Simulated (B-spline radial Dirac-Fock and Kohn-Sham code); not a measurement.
The ion Lr³⁺ in the configuration [Rn] 5f13 7s1, which is not the ground configuration. The calculation used the impulse approximation on the Dirac–Fock momentum density (average of configuration) (a B-spline radial code).

What should this plot look like? The total Compton profile J(pz).

J(0) = 10.2 a.u.⁻¹; the profile falls to half at pz ≈ 2.7 a.u. and is 5.98 at 2 a.u. and 3.58 at 4 a.u. Its area over all pz is the number of electrons, 100.

The computed plot:

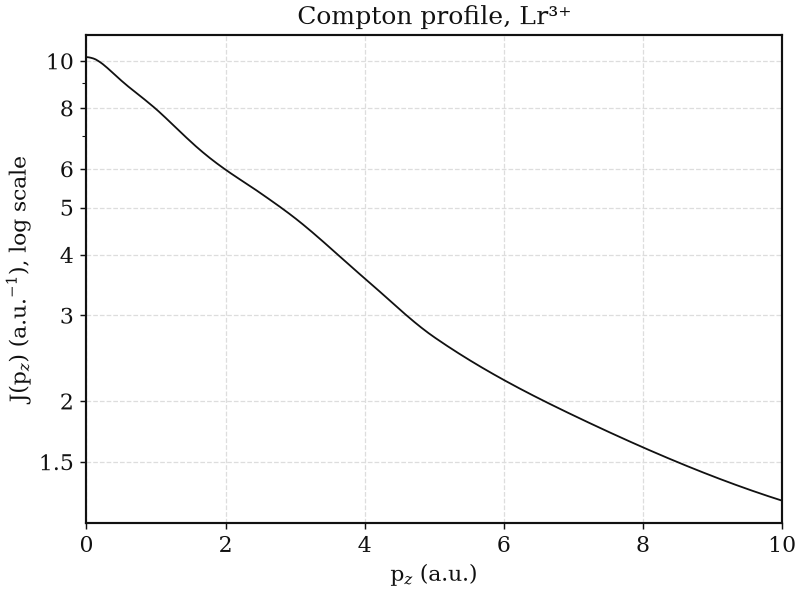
